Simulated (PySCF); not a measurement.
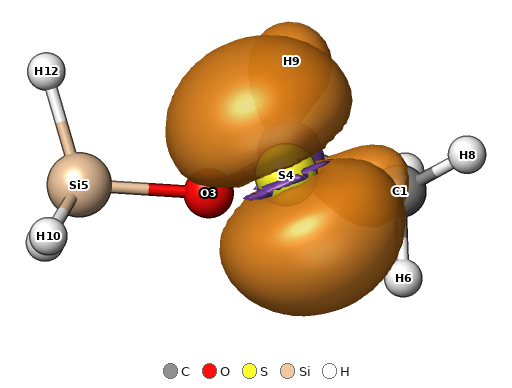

Figure. C$_{2}$H$_{7}$OSSi (doublet). Isosurfaces of the spin density at +0.015 (orange) and −0.015 e/Å³ (purple), seen from one side.

Geometry: GFN2-xTB.

Method: PySCF 2.14.0, density-fitted response routines, UKS B3LYP, pcH-1 on C H O S Si, non-relativistic, mean-field spin-orbit, GIAO.

```tsv
atom	x (Å)	y (Å)	z (Å)
C	-1.8190	-0.1143	-0.6029
C	-0.6136	0.2402	0.2597
O	0.5061	-0.4038	-0.1997
S	-0.4075	2.0450	0.3179
Si	2.0663	-0.2821	0.2562
H	-1.6403	0.2027	-1.6277
H	-1.9626	-1.1925	-0.5882
H	-2.7111	0.3769	-0.2238
H	-0.8036	-0.0359	1.3089
H	2.6089	1.0414	-0.0412
H	2.5914	-1.3461	-0.5811
H	2.1863	-0.5322	1.6958
```

Question: Which atoms carry the spin?

Answer: The unpaired spin (1 electron) lies mostly on S4 (about 0.9), in electrons by Hirshfeld's partition.

Run time: the PySCF run behind this (12 atoms in its input) took 40 s (wall time) on one thread of Arm Neoverse V1, with a peak memory of 0.74 GiB. The host was shared with other jobs.
